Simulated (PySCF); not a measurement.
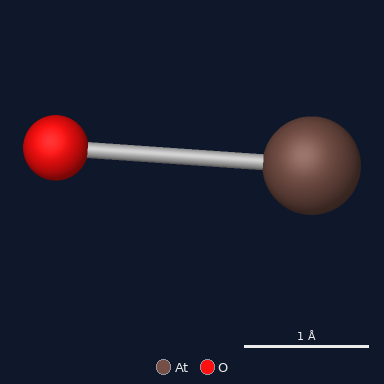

A diatomic species, drawn at its r2SCAN/aug-cc-pVDZ(-PP) bond length. State: charge −1, singlet. Program: PySCF 2.14.0; At aug-cc-pVDZ-PP with ECP60, O aug-cc-pVDZ; scalar-relativistic core potentials.

Give the equilibrium distance, the harmonic wavenumber and the dissociation energy to ground-configuration atoms with CCSD/aug-cc-pVDZ(-PP); HF/aug-cc-pVDZ(-PP); M06-2X/aug-cc-pVDZ(-PP); r2SCAN/aug-cc-pVDZ(-PP).

The species is AtO⁻.

```
                  level  r_e (Å)  ω_e (cm⁻¹)  D_e (eV)
  CCSD/aug-cc-pVDZ(-PP)    2.091         537      1.00
    HF/aug-cc-pVDZ(-PP)    2.074         512     −1.55
M06-2X/aug-cc-pVDZ(-PP)    2.065         583      1.11
r2SCAN/aug-cc-pVDZ(-PP)    2.080         552      1.47
```

The run warned: large T1 diagnostic.
